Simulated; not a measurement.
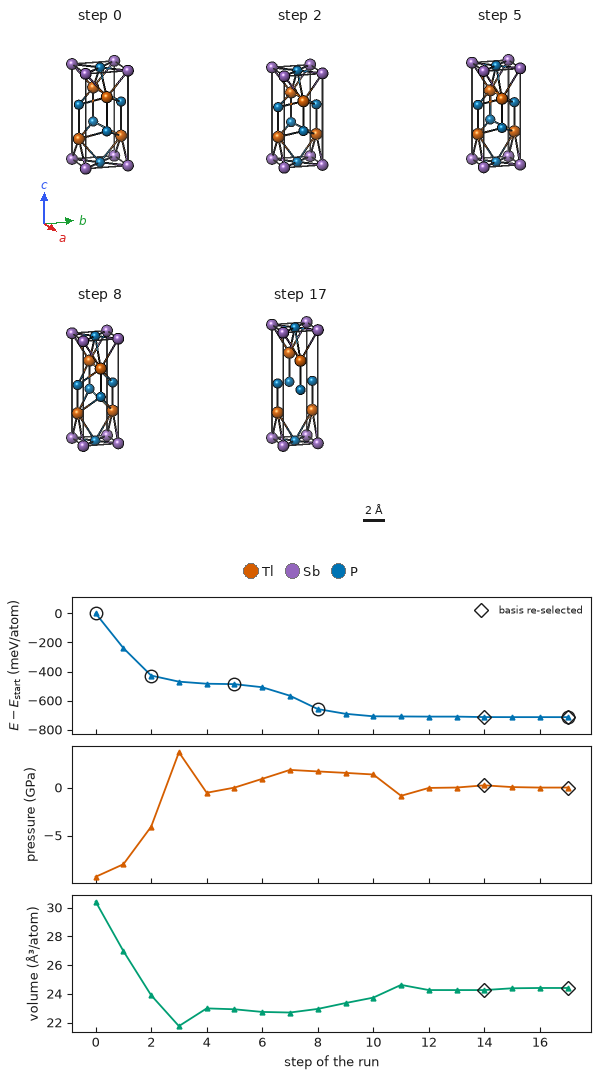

Frames of a relaxation of a crystal of Tl2SbP3 (built on the Hf2CuSb3-115 type type), marked on the history of the run. The picture is a ball-and-stick view of the cell of the calculation, seen slightly off an axis.

The calculation used DFT, PBEsol, plane waves, PAW. (plane-wave cutoff 420 eV; k-point mesh 6 × 6 × 2; occupations fermi dirac; smearing width 0.03 eV; no spin polarisation; cell and atoms relaxed; force threshold 0.01 eV/Å; at most 120 steps)

### What happens along the run?

The largest moves relative to the cell, 1.22 Å, are those of P atoms. By element the largest moves are P 1.22 Å, Tl 0.04 Å. Sb stays in place. The volume changes by −19.8 %, with a = b 4.366 → 3.579 Å (−18.0 %), c 9.577 → 11.430 Å (+19.4 %). Near-neighbour distances that change, for instance: P–P 3.879 → 2.558 Å, P–Sb 3.087 → 2.531 Å, P–Tl 3.446 → 2.937 Å, P–Tl 3.276 → 3.604 Å. Bond angles that change, for instance: Sb–Tl–Sb 81.9° → 62.2°, Tl–Sb–Tl 81.9° → 62.2°, Tl–Sb–Tl 124.8° → 137.1°. The space group stays P-4m2 (No. 115). Over 15 accepted moves (17 points after the start) the energy falls by 714 meV per atom. The largest force component goes from 0.79 to 0.002 eV/Å. Pressure: −9.31 GPa at the start and 0.00 GPa at the end. The SCF was repeated twice at an unchanged geometry on a basis and grid sized afresh for the cell, which shifted the energy by 3.2 meV per atom at most. Energy changes below include the shifts from bases selected anew. From step 0 to 2: Tl atoms move most (0.24 Å), volume −21.4 %, energy −428 meV per atom. From step 2 to 5: Tl atoms move most (0.12 Å), volume −4.1 %, energy −59.0 meV per atom. From step 5 to 8: P atoms move most (0.65 Å), volume +0.1 %, energy −171 meV per atom. From step 8 to 17: P atoms move most (0.31 Å), volume +6.4 %, energy −55.6 meV per atom.

```tsv
step	E − E(0), meV/atom	largest force component, eV/Å	pressure, GPa	volume, Å³/atom	note
0	0.00	0.7863	-9.31	30.418	
1	-239.00	0.9093	-8.00	26.972	
2	-427.91	0.5581	-4.08	23.896	
3	-469.77	0.3913	3.69	21.751	
4	-484.05	0.0589	-0.54	22.985	
5	-486.92	0.1201	0.00	22.922	
6	-508.10	0.3391	0.91	22.737	
7	-566.68	1.1460	1.84	22.697	
8	-658.25	0.7775	1.69	22.946	
9	-690.89	0.1689	1.53	23.355	
10	-708.11	0.0296	1.37	23.733	
11	-709.13	0.0363	-0.86	24.619	
12	-710.24	0.0127	-0.04	24.260	
13	-710.24	0.0081	0.01	24.259	
14	-713.47	0.0115	0.24	24.259	same geometry, new basis
15	-713.80	0.0179	0.05	24.383	
16	-713.83	0.0019	0.00	24.404	
17	-713.86	0.0020	0.00	24.404	same geometry, new basis
```

Limits of the set-up: without a dispersion correction the spacing of layers or molecules that only dispersion holds together is unreliable.

The PBEsol relaxation behind this (6 atoms in its input) took 49 s on 2 threads of Intel Xeon 6975P-C (Granite Rapids), with a peak memory of 0.51 GiB. Launch command: `dft run input.yaml --threads 2 --pin off --max-ram 2211MiB --backend cpu --events-out ev --progress --plain --runs-dir out`. The host was shared, and the program was a development build.
